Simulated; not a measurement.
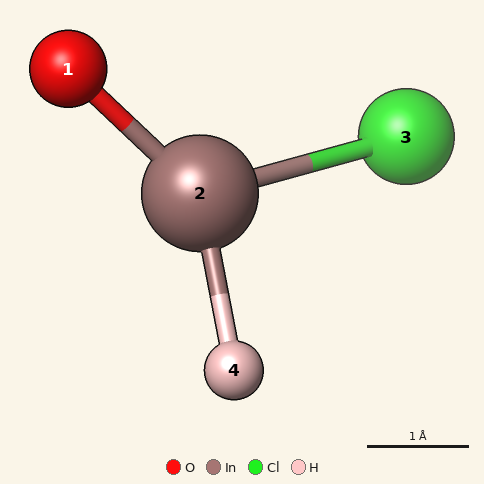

Simulated data, not a measurement (program: the program).

Orthographic view. Distant atoms are faded towards the background colour. The species has charge −1 and is a spin singlet. Geometry: atoms displaced at random (about 0.03 Å) from a stationary point of GFN2-xTB.

Give the geometry as a Z-matrix, atoms in numerical order, with these reference atoms: 2 to 1; 3 to 2, 1; 4 to 2, 1, 3.

```
O  
In   1   1.843
Cl   2   2.521   1   122.2
H    2   1.821   1   139.2   3  -177.0
```

Run time: the CCSD(T)/def2-TZVPPD run behind this (4 atoms in its input) took 2.1 min on 4 threads (processor not recorded). The program was a development build.
